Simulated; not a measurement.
Single-point calculation of Au

The run: single-point calculation of Au (P6₃/mmc, 2 atoms in the cell). Method and program: DFT, PBEsol, all-electron LAPW, no spin polarisation.

The run did not end well. Figures and captions count atoms from 1; the log counts them from 0 in places.

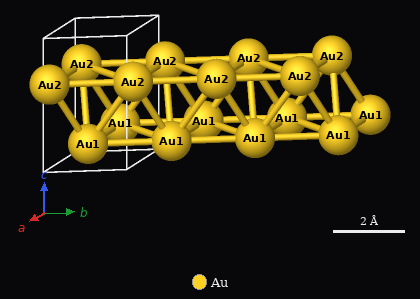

The structure (ball-and-stick view of the cell of the calculation, repeated 2 × 4 × 1, seen slightly off an axis; atoms are numbered from 1 in the order of the input). An atom can appear more than once, as a periodic image. Near neighbours in the periodic cell (some may lie outside the picture): Au has 12 Au at 2.40 to 2.42 Å.

The input:
```yaml
crystal:
  lattice:
    - [2.4008441825, 0.0, 0.0]
    - [-1.2004220913, 2.0791920525, 0.0]
    - [0.0, 0.0, 3.9588734766]
  atoms:
    - { symbol: Au, position: [0.3333333333, 0.6666666667, 0.25] }
    - { symbol: Au, position: [0.6666666667, 0.3333333333, 0.75] }
kpoints:
  mp_grid: { grid: [15, 15, 8] }
scf:
  occupations: { method: fermi_dirac, width: 0.05 }
  mixing: { algorithm: anderson, beta: 0.001, ndim: 1 }
  max_iter: 80
hamiltonian:
  xc: pbesol
  pseudopotentials: { kind: all_electron, lapw: { basis_error: 0.001 } }
output:
  forces: true
  stress: true
  eigenvalues: true
  populations: true
```

Machine: 1 thread of Arm Neoverse V1, 112 GiB of memory available, shared host.

Run as:
```bash
dft run input.yaml --threads 1 --pin off --max-ram 2048MiB --backend cpu --events-out ev --progress --plain --runs-dir out
```

What the program printed:
```
Au: projections on atomic orbitals take those of the free atom 1s2 2s2 2p6 3s2 3p6 3d10 4s2 4p6 4d10 4f14 5s2 5p6 5d10 6s1, of charge +0.00 (hamiltonian.pseudopotentials.projection_atoms)
LAPW: plane waves up to 9.996 Å⁻¹, error target 1.0e-3 eV per atom; small_component_spin mean_spin; Au in spheres of 1.200 Å, 49 of its electrons in bands, Dirac shells [] (how accurate: hamiltonian.pseudopotentials.lapw.basis_error, Limitations)
Engine: dft, aarch64-unknown-linux-gnu
Pseudopotentials: kind: all_electron
Pseudopotential: Au, LAPW, valence charge 49, lapw/all_electron/scalar/gaussian/Au, Koelling and Harmon's equation, gaussian nucleus
Functional definition: PBEsol
  exchange = pbesol_x
  correlation = pbesol_c
Crystal: 2 atoms, lattice volume = 19.762 Å³
Basis set: ecut = 380.6987238399948 eV, 337 PW (Γ), exchange–correlation at level 2
Bands: 59, of which v1, the nominal top of the filled ones, is band 49 counted from 1 (48 counted from 0)
Symmetry: 24 space group operations
Space group: P63/mmc (ITA 194), of the structure as read, at distance tolerance 2.7e-5 Å
k-points: 135 of 1800
Non-local potential: Au, projectors of the file, none
Initial density: superposition of atomic densities (chi_scale 0.1, normalization cell)
Initial wavefunctions: plane waves of lowest kinetic energy (no species holds an atomic orbital)
Functional: x = pbesol(κ = 0.804, μ = 0.12345679012345678), c = pbesol(β = 0.046)
iter 1 solved again at ethr=8.13e-5 eV; its pass at ethr=1.00e-1 eV (dr2=7.97e-2 eV) is discarded
SCF iter   1: F=—  HF=-1034154.872538 eV  |F-HF|=—  |Δ(HF+E_count)|=         —  Δρ=3.22e-2  dr2=7.99e-2  ethr=8.13e-5  ⟨swp⟩=3.0  Hψ=49650  notcnv=0
preconditioner: auto → Kerker (q_TF=auto, 3.563 Å⁻¹)  [metal: Δε(μ)=0.017 eV  Ē_g=24.065 eV  σ=0.050 eV  W_gap=0.08  n_scr=22 (ndim 1)  ℏωp=39.2 eV  f_vac=0.000  D(μ)=0.45/eV (n_scr^D=2)]
SCF iter   2: F=—  HF=-1034154.871948 eV  |F-HF|=—  |Δ(HF+E_count)|=   5.90e-4  Δρ=3.21e-2  dr2=7.98e-2  ethr=8.13e-5  ⟨swp⟩=2.0  Hψ=22754  notcnv=0
SCF iter   3: F=—  HF=-1034154.871344 eV  |F-HF|=—  |Δ(HF+E_count)|=   6.04e-4  Δρ=3.21e-2  dr2=7.96e-2  ethr=8.13e-5  ⟨swp⟩=2.0  Hψ=22569  notcnv=0
SCF iter   4: F=—  HF=-1034154.870742 eV  |F-HF|=—  |Δ(HF+E_count)|=   6.03e-4  Δρ=3.21e-2  dr2=7.94e-2  ethr=8.12e-5  ⟨swp⟩=2.0  Hψ=19972  notcnv=0
SCF iter   5: F=—  HF=-1034154.870141 eV  |F-HF|=—  |Δ(HF+E_count)|=   6.00e-4  Δρ=3.20e-2  dr2=7.93e-2  ethr=8.11e-5  ⟨swp⟩=2.0  Hψ=17678  notcnv=0
SCF iter   6: F=—  HF=-1034154.869543 eV  |F-HF|=—  |Δ(HF+E_count)|=   5.98e-4  Δρ=3.20e-2  dr2=7.91e-2  ethr=8.09e-5  ⟨swp⟩=2.0  Hψ=17578  notcnv=0
SCF iter   7: F=—  HF=-1034154.868947 eV  |F-HF|=—  |Δ(HF+E_count)|=   5.96e-4  Δρ=3.20e-2  dr2=7.90e-2  ethr=8.07e-5  ⟨swp⟩=2.0  Hψ=17605  notcnv=0
SCF iter   8: F=—  HF=-1034154.868352 eV  |F-HF|=—  |Δ(HF+E_count)|=   5.94e-4  Δρ=3.19e-2  dr2=7.88e-2  ethr=8.06e-5  ⟨swp⟩=2.0  Hψ=17589  notcnv=0
SCF iter   9: F=—  HF=-1034154.867760 eV  |F-HF|=—  |Δ(HF+E_count)|=   5.92e-4  Δρ=3.19e-2  dr2=7.87e-2  ethr=8.04e-5  ⟨swp⟩=2.0  Hψ=17702  notcnv=0
SCF iter  10: F=—  HF=-1034154.867170 eV  |F-HF|=—  |Δ(HF+E_count)|=   5.90e-4  Δρ=3.19e-2  dr2=7.85e-2  ethr=8.03e-5  ⟨swp⟩=2.0  Hψ=17811  notcnv=0
SCF iter  11: F=—  HF=-1034154.866582 eV  |F-HF|=—  |Δ(HF+E_count)|=   5.88e-4  Δρ=3.18e-2  dr2=7.84e-2  ethr=8.01e-5  ⟨swp⟩=2.0  Hψ=17734  notcnv=0
SCF iter  12: F=—  HF=-1034154.865996 eV  |F-HF|=—  |Δ(HF+E_count)|=   5.86e-4  Δρ=3.18e-2  dr2=7.82e-2  ethr=8.00e-5  ⟨swp⟩=2.0  Hψ=17612  notcnv=0
SCF iter  13: F=—  HF=-1034154.865412 eV  |F-HF|=—  |Δ(HF+E_count)|=   5.84e-4  Δρ=3.17e-2  dr2=7.81e-2  ethr=7.98e-5  ⟨swp⟩=2.0  Hψ=17578  notcnv=0
SCF iter  14: F=—  HF=-1034154.864830 eV  |F-HF|=—  |Δ(HF+E_count)|=   5.82e-4  Δρ=3.17e-2  dr2=7.79e-2  ethr=7.96e-5  ⟨swp⟩=2.0  Hψ=17604  notcnv=0
SCF iter  15: F=—  HF=-1034154.864250 eV  |F-HF|=—  |Δ(HF+E_count)|=   5.80e-4  Δρ=3.17e-2  dr2=7.78e-2  ethr=7.95e-5  ⟨swp⟩=2.0  Hψ=17586  notcnv=0
SCF iter  16: F=—  HF=-1034154.863672 eV  |F-HF|=—  |Δ(HF+E_count)|=   5.78e-4  Δρ=3.16e-2  dr2=7.76e-2  ethr=7.93e-5  ⟨swp⟩=2.0  Hψ=17652  notcnv=0
SCF iter  17: F=—  HF=-1034154.863097 eV  |F-HF|=—  |Δ(HF+E_count)|=   5.76e-4  Δρ=3.16e-2  dr2=7.74e-2  ethr=7.92e-5  ⟨swp⟩=2.0  Hψ=17713  notcnv=0
SCF iter  18: F=—  HF=-1034154.862523 eV  |F-HF|=—  |Δ(HF+E_count)|=   5.74e-4  Δρ=3.16e-2  dr2=7.73e-2  ethr=7.90e-5  ⟨swp⟩=2.0  Hψ=17715  notcnv=0
SCF iter  19: F=—  HF=-1034154.861951 eV  |F-HF|=—  |Δ(HF+E_count)|=   5.72e-4  Δρ=3.15e-2  dr2=7.71e-2  ethr=7.89e-5  ⟨swp⟩=2.0  Hψ=17630  notcnv=0
SCF iter  20: F=—  HF=-1034154.861381 eV  |F-HF|=—  |Δ(HF+E_count)|=   5.70e-4  Δρ=3.15e-2  dr2=7.70e-2  ethr=7.87e-5  ⟨swp⟩=2.0  Hψ=17629  notcnv=0
SCF iter  21: F=—  HF=-1034154.860813 eV  |F-HF|=—  |Δ(HF+E_count)|=   5.68e-4  Δρ=3.15e-2  dr2=7.68e-2  ethr=7.86e-5  ⟨swp⟩=2.0  Hψ=17646  notcnv=0
SCF iter  22: F=—  HF=-1034154.860247 eV  |F-HF|=—  |Δ(HF+E_count)|=   5.66e-4  Δρ=3.14e-2  dr2=7.67e-2  ethr=7.84e-5  ⟨swp⟩=2.0  Hψ=17693  notcnv=0
SCF iter  23: F=—  HF=-1034154.859683 eV  |F-HF|=—  |Δ(HF+E_count)|=   5.64e-4  Δρ=3.14e-2  dr2=7.66e-2  ethr=7.83e-5  ⟨swp⟩=2.0  Hψ=17747  notcnv=0
SCF iter  24: F=—  HF=-1034154.859120 eV  |F-HF|=—  |Δ(HF+E_count)|=   5.62e-4  Δρ=3.14e-2  dr2=7.64e-2  ethr=7.81e-5  ⟨swp⟩=2.0  Hψ=17827  notcnv=0
SCF iter  25: F=—  HF=-1034154.858560 eV  |F-HF|=—  |Δ(HF+E_count)|=   5.60e-4  Δρ=3.13e-2  dr2=7.63e-2  ethr=7.80e-5  ⟨swp⟩=2.0  Hψ=17783  notcnv=0
SCF iter  26: F=—  HF=-1034154.858002 eV  |F-HF|=—  |Δ(HF+E_count)|=   5.58e-4  Δρ=3.13e-2  dr2=7.61e-2  ethr=7.78e-5  ⟨swp⟩=2.0  Hψ=17794  notcnv=0
SCF iter  27: F=—  HF=-1034154.857446 eV  |F-HF|=—  |Δ(HF+E_count)|=   5.56e-4  Δρ=3.13e-2  dr2=7.60e-2  ethr=7.77e-5  ⟨swp⟩=2.0  Hψ=17767  notcnv=0
SCF iter  28: F=—  HF=-1034154.856891 eV  |F-HF|=—  |Δ(HF+E_count)|=   5.54e-4  Δρ=3.12e-2  dr2=7.58e-2  ethr=7.75e-5  ⟨swp⟩=2.0  Hψ=17730  notcnv=0
SCF iter  29: F=—  HF=-1034154.856339 eV  |F-HF|=—  |Δ(HF+E_count)|=   5.53e-4  Δρ=3.12e-2  dr2=7.57e-2  ethr=7.74e-5  ⟨swp⟩=2.0  Hψ=17693  notcnv=0
SCF iter  30: F=—  HF=-1034154.855788 eV  |F-HF|=—  |Δ(HF+E_count)|=   5.51e-4  Δρ=3.12e-2  dr2=7.55e-2  ethr=7.72e-5  ⟨swp⟩=2.0  Hψ=17694  notcnv=0
SCF iter  31: F=—  HF=-1034154.855239 eV  |F-HF|=—  |Δ(HF+E_count)|=   5.49e-4  Δρ=3.11e-2  dr2=7.54e-2  ethr=7.71e-5  ⟨swp⟩=2.0  Hψ=17764  notcnv=0
SCF iter  32: F=—  HF=-1034154.854693 eV  |F-HF|=—  |Δ(HF+E_count)|=   5.47e-4  Δρ=3.11e-2  dr2=7.52e-2  ethr=7.69e-5  ⟨swp⟩=2.0  Hψ=17685  notcnv=0
SCF iter  33: F=—  HF=-1034154.854148 eV  |F-HF|=—  |Δ(HF+E_count)|=   5.45e-4  Δρ=3.11e-2  dr2=7.51e-2  ethr=7.68e-5  ⟨swp⟩=2.0  Hψ=17653  notcnv=0
SCF iter  34: F=—  HF=-1034154.853605 eV  |F-HF|=—  |Δ(HF+E_count)|=   5.43e-4  Δρ=3.10e-2  dr2=7.49e-2  ethr=7.66e-5  ⟨swp⟩=2.0  Hψ=17650  notcnv=0
SCF iter  35: F=—  HF=-1034154.853064 eV  |F-HF|=—  |Δ(HF+E_count)|=   5.41e-4  Δρ=3.10e-2  dr2=7.48e-2  ethr=7.65e-5  ⟨swp⟩=2.0  Hψ=17601  notcnv=0
SCF iter  36: F=—  HF=-1034154.852524 eV  |F-HF|=—  |Δ(HF+E_count)|=   5.39e-4  Δρ=3.10e-2  dr2=7.46e-2  ethr=7.63e-5  ⟨swp⟩=2.0  Hψ=17609  notcnv=0
SCF iter  37: F=—  HF=-1034154.851987 eV  |F-HF|=—  |Δ(HF+E_count)|=   5.37e-4  Δρ=3.09e-2  dr2=7.45e-2  ethr=7.62e-5  ⟨swp⟩=2.0  Hψ=17632  notcnv=0
SCF iter  38: F=—  HF=-1034154.851451 eV  |F-HF|=—  |Δ(HF+E_count)|=   5.36e-4  Δρ=3.09e-2  dr2=7.44e-2  ethr=7.60e-5  ⟨swp⟩=2.0  Hψ=17695  notcnv=0
SCF iter  39: F=—  HF=-1034154.850917 eV  |F-HF|=—  |Δ(HF+E_count)|=   5.34e-4  Δρ=3.09e-2  dr2=7.42e-2  ethr=7.59e-5  ⟨swp⟩=2.0  Hψ=17631  notcnv=0
SCF iter  40: F=—  HF=-1034154.850385 eV  |F-HF|=—  |Δ(HF+E_count)|=   5.32e-4  Δρ=3.08e-2  dr2=7.41e-2  ethr=7.57e-5  ⟨swp⟩=2.0  Hψ=17637  notcnv=0
SCF iter  41: F=—  HF=-1034154.849855 eV  |F-HF|=—  |Δ(HF+E_count)|=   5.30e-4  Δρ=3.08e-2  dr2=7.39e-2  ethr=7.56e-5  ⟨swp⟩=2.0  Hψ=17626  notcnv=0
SCF iter  42: F=—  HF=-1034154.849327 eV  |F-HF|=—  |Δ(HF+E_count)|=   5.28e-4  Δρ=3.08e-2  dr2=7.38e-2  ethr=7.54e-5  ⟨swp⟩=2.0  Hψ=17658  notcnv=0
SCF iter  43: F=—  HF=-1034154.848801 eV  |F-HF|=—  |Δ(HF+E_count)|=   5.26e-4  Δρ=3.07e-2  dr2=7.36e-2  ethr=7.53e-5  ⟨swp⟩=2.0  Hψ=17650  notcnv=0
SCF iter  44: F=—  HF=-1034154.848276 eV  |F-HF|=—  |Δ(HF+E_count)|=   5.25e-4  Δρ=3.07e-2  dr2=7.35e-2  ethr=7.51e-5  ⟨swp⟩=2.0  Hψ=17715  notcnv=0
SCF iter  45: F=—  HF=-1034154.847753 eV  |F-HF|=—  |Δ(HF+E_count)|=   5.23e-4  Δρ=3.07e-2  dr2=7.34e-2  ethr=7.50e-5  ⟨swp⟩=2.0  Hψ=17719  notcnv=0
SCF iter  46: F=—  HF=-1034154.847232 eV  |F-HF|=—  |Δ(HF+E_count)|=   5.21e-4  Δρ=3.06e-2  dr2=7.32e-2  ethr=7.49e-5  ⟨swp⟩=2.0  Hψ=17675  notcnv=0
SCF iter  47: F=—  HF=-1034154.846713 eV  |F-HF|=—  |Δ(HF+E_count)|=   5.19e-4  Δρ=3.06e-2  dr2=7.31e-2  ethr=7.47e-5  ⟨swp⟩=2.0  Hψ=17646  notcnv=0
SCF iter  48: F=—  HF=-1034154.846195 eV  |F-HF|=—  |Δ(HF+E_count)|=   5.17e-4  Δρ=3.06e-2  dr2=7.29e-2  ethr=7.46e-5  ⟨swp⟩=2.0  Hψ=17655  notcnv=0
SCF iter  49: F=—  HF=-1034154.845680 eV  |F-HF|=—  |Δ(HF+E_count)|=   5.16e-4  Δρ=3.05e-2  dr2=7.28e-2  ethr=7.44e-5  ⟨swp⟩=2.0  Hψ=17668  notcnv=0
SCF iter  50: F=—  HF=-1034154.845166 eV  |F-HF|=—  |Δ(HF+E_count)|=   5.14e-4  Δρ=3.05e-2  dr2=7.27e-2  ethr=7.43e-5  ⟨swp⟩=2.0  Hψ=17700  notcnv=0
SCF iter  51: F=—  HF=-1034154.844654 eV  |F-HF|=—  |Δ(HF+E_count)|=   5.12e-4  Δρ=3.05e-2  dr2=7.25e-2  ethr=7.41e-5  ⟨swp⟩=2.0  Hψ=17718  notcnv=0
SCF iter  52: F=—  HF=-1034154.844143 eV  |F-HF|=—  |Δ(HF+E_count)|=   5.10e-4  Δρ=3.04e-2  dr2=7.24e-2  ethr=7.40e-5  ⟨swp⟩=2.0  Hψ=17741  notcnv=0
SCF iter  53: F=—  HF=-1034154.843634 eV  |F-HF|=—  |Δ(HF+E_count)|=   5.09e-4  Δρ=3.04e-2  dr2=7.22e-2  ethr=7.39e-5  ⟨swp⟩=2.0  Hψ=17680  notcnv=0
SCF iter  54: F=—  HF=-1034154.843127 eV  |F-HF|=—  |Δ(HF+E_count)|=   5.07e-4  Δρ=3.04e-2  dr2=7.21e-2  ethr=7.37e-5  ⟨swp⟩=2.0  Hψ=17650  notcnv=0
SCF iter  55: F=—  HF=-1034154.842622 eV  |F-HF|=—  |Δ(HF+E_count)|=   5.05e-4  Δρ=3.03e-2  dr2=7.20e-2  ethr=7.36e-5  ⟨swp⟩=2.0  Hψ=17653  notcnv=0
SCF iter  56: F=—  HF=-1034154.842119 eV  |F-HF|=—  |Δ(HF+E_count)|=   5.03e-4  Δρ=3.03e-2  dr2=7.18e-2  ethr=7.34e-5  ⟨swp⟩=2.0  Hψ=17664  notcnv=0
SCF iter  57: F=—  HF=-1034154.841617 eV  |F-HF|=—  |Δ(HF+E_count)|=   5.02e-4  Δρ=3.03e-2  dr2=7.17e-2  ethr=7.33e-5  ⟨swp⟩=2.0  Hψ=17684  notcnv=0
SCF iter  58: F=—  HF=-1034154.841117 eV  |F-HF|=—  |Δ(HF+E_count)|=   5.00e-4  Δρ=3.02e-2  dr2=7.16e-2  ethr=7.32e-5  ⟨swp⟩=2.0  Hψ=17746  notcnv=0
SCF iter  59: F=—  HF=-1034154.840619 eV  |F-HF|=—  |Δ(HF+E_count)|=   4.98e-4  Δρ=3.02e-2  dr2=7.14e-2  ethr=7.30e-5  ⟨swp⟩=2.0  Hψ=17709  notcnv=0
SCF iter  60: F=—  HF=-1034154.840122 eV  |F-HF|=—  |Δ(HF+E_count)|=   4.97e-4  Δρ=3.02e-2  dr2=7.13e-2  ethr=7.29e-5  ⟨swp⟩=2.0  Hψ=17676  notcnv=0
SCF iter  61: F=—  HF=-1034154.839627 eV  |F-HF|=—  |Δ(HF+E_count)|=   4.95e-4  Δρ=3.01e-2  dr2=7.11e-2  ethr=7.27e-5  ⟨swp⟩=2.0  Hψ=17614  notcnv=0
SCF iter  62: F=—  HF=-1034154.839134 eV  |F-HF|=—  |Δ(HF+E_count)|=   4.93e-4  Δρ=3.01e-2  dr2=7.10e-2  ethr=7.26e-5  ⟨swp⟩=2.0  Hψ=17653  notcnv=0
SCF iter  63: F=—  HF=-1034154.838643 eV  |F-HF|=—  |Δ(HF+E_count)|=   4.92e-4  Δρ=3.01e-2  dr2=7.09e-2  ethr=7.25e-5  ⟨swp⟩=2.0  Hψ=17631  notcnv=0
SCF iter  64: F=—  HF=-1034154.838153 eV  |F-HF|=—  |Δ(HF+E_count)|=   4.90e-4  Δρ=3.00e-2  dr2=7.07e-2  ethr=7.23e-5  ⟨swp⟩=2.0  Hψ=17666  notcnv=0
SCF iter  65: F=—  HF=-1034154.837664 eV  |F-HF|=—  |Δ(HF+E_count)|=   4.88e-4  Δρ=3.00e-2  dr2=7.06e-2  ethr=7.22e-5  ⟨swp⟩=2.0  Hψ=17701  notcnv=0
SCF iter  66: F=—  HF=-1034154.837178 eV  |F-HF|=—  |Δ(HF+E_count)|=   4.87e-4  Δρ=3.00e-2  dr2=7.05e-2  ethr=7.20e-5  ⟨swp⟩=2.0  Hψ=17701  notcnv=0
SCF iter  67: F=—  HF=-1034154.836693 eV  |F-HF|=—  |Δ(HF+E_count)|=   4.85e-4  Δρ=2.99e-2  dr2=7.03e-2  ethr=7.19e-5  ⟨swp⟩=2.0  Hψ=17687  notcnv=0
SCF iter  68: F=—  HF=-1034154.836210 eV  |F-HF|=—  |Δ(HF+E_count)|=   4.83e-4  Δρ=2.99e-2  dr2=7.02e-2  ethr=7.18e-5  ⟨swp⟩=2.0  Hψ=17628  notcnv=0
SCF iter  69: F=—  HF=-1034154.835728 eV  |F-HF|=—  |Δ(HF+E_count)|=   4.82e-4  Δρ=2.99e-2  dr2=7.01e-2  ethr=7.16e-5  ⟨swp⟩=2.0  Hψ=17636  notcnv=0
SCF iter  70: F=—  HF=-1034154.835249 eV  |F-HF|=—  |Δ(HF+E_count)|=   4.80e-4  Δρ=2.98e-2  dr2=6.99e-2  ethr=7.15e-5  ⟨swp⟩=2.0  Hψ=17652  notcnv=0
SCF iter  71: F=—  HF=-1034154.834770 eV  |F-HF|=—  |Δ(HF+E_count)|=   4.78e-4  Δρ=2.98e-2  dr2=6.98e-2  ethr=7.14e-5  ⟨swp⟩=2.0  Hψ=17630  notcnv=0
SCF iter  72: F=—  HF=-1034154.834294 eV  |F-HF|=—  |Δ(HF+E_count)|=   4.77e-4  Δρ=2.98e-2  dr2=6.97e-2  ethr=7.12e-5  ⟨swp⟩=2.0  Hψ=17676  notcnv=0
SCF iter  73: F=—  HF=-1034154.833819 eV  |F-HF|=—  |Δ(HF+E_count)|=   4.75e-4  Δρ=2.97e-2  dr2=6.95e-2  ethr=7.11e-5  ⟨swp⟩=2.0  Hψ=17699  notcnv=0
SCF iter  74: F=—  HF=-1034154.833345 eV  |F-HF|=—  |Δ(HF+E_count)|=   4.73e-4  Δρ=2.97e-2  dr2=6.94e-2  ethr=7.10e-5  ⟨swp⟩=2.0  Hψ=17706  notcnv=0
SCF iter  75: F=—  HF=-1034154.832873 eV  |F-HF|=—  |Δ(HF+E_count)|=   4.72e-4  Δρ=2.97e-2  dr2=6.93e-2  ethr=7.08e-5  ⟨swp⟩=2.0  Hψ=17651  notcnv=0
SCF iter  76: F=—  HF=-1034154.832403 eV  |F-HF|=—  |Δ(HF+E_count)|=   4.70e-4  Δρ=2.97e-2  dr2=6.91e-2  ethr=7.07e-5  ⟨swp⟩=2.0  Hψ=17689  notcnv=0
SCF iter  77: F=—  HF=-1034154.831935 eV  |F-HF|=—  |Δ(HF+E_count)|=   4.69e-4  Δρ=2.96e-2  dr2=6.90e-2  ethr=7.06e-5  ⟨swp⟩=2.0  Hψ=17625  notcnv=0
SCF iter  78: F=—  HF=-1034154.831468 eV  |F-HF|=—  |Δ(HF+E_count)|=   4.67e-4  Δρ=2.96e-2  dr2=6.89e-2  ethr=7.04e-5  ⟨swp⟩=2.0  Hψ=17636  notcnv=0
SCF iter  79: F=—  HF=-1034154.831002 eV  |F-HF|=—  |Δ(HF+E_count)|=   4.65e-4  Δρ=2.96e-2  dr2=6.87e-2  ethr=7.03e-5  ⟨swp⟩=2.0  Hψ=17675  notcnv=0
SCF iter  80: F=—  HF=-1034154.830532 eV  |F-HF|=—  |Δ(HF+E_count)|=   4.70e-4  Δρ=2.95e-2  dr2=6.86e-2  ethr=7.02e-5  ⟨swp⟩=2.0  Hψ=18676  notcnv=0
```

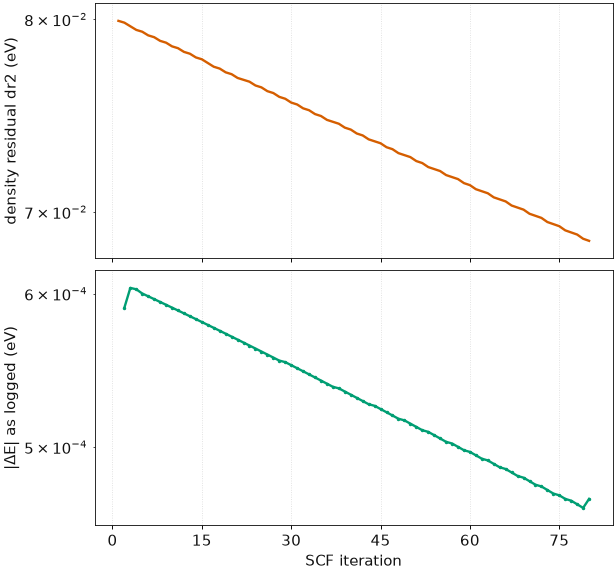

Convergence of the self-consistent field: density residual dr2 and size of the energy change against the SCF iteration. The residual stalls near 0.07 and no longer falls.

```
Error: did not converge after 80 iterations: onsite_residual = 4.01e-1 (threshold 1.00e-7), under the density mixer `anderson`; raise `scf.max_iter`, which need not help a stalled SCF, or adjust the mixing (`scf.mixing`) or, under a smearing, its width (`scf.occupations.width`, in either direction: another width is another result); this SCF holds its density and magnetisation to the symmetry operations that it keeps, and cannot end on a state that breaks one of them: if the state sought breaks one, re-run with `crystal.symmetry.detect: false`, without `crystal.symmetry.time_reversal: true`, on a non-collinear deck whose state breaks time reversal, with `crystal.symmetry.time_reversal: false` beside it (there exact exchange or a DFT+U term alone can polarise the run; a magnetic state wants starting moments), where the deck allows it (that run may end on another state, and need not converge either)
```

Outcome:

```csv
quantity,value
outcome,not converged
space group (tolerance 0.01 Å),P6₃/mmc (194)
wall time,7.5 min
peak memory,0.68 GiB
```

What went wrong:

The input was spoiled on purpose: mixing far too weak (`scf.mixing`). So small a step barely moves the density in each iteration. The run did not converge: “did not converge after 80 iterations: onsite_residual = 4.01e-1 (threshold 1.00e-7), under the density mixer `anderson`; raise `scf.max_iter`, which need not help a stalled SCF, or adjust the mixing (`scf.mixing`) or, under a smearing, its width (`scf.occupations.width`, in either direction: another width is another result) …” Its last values are not results.
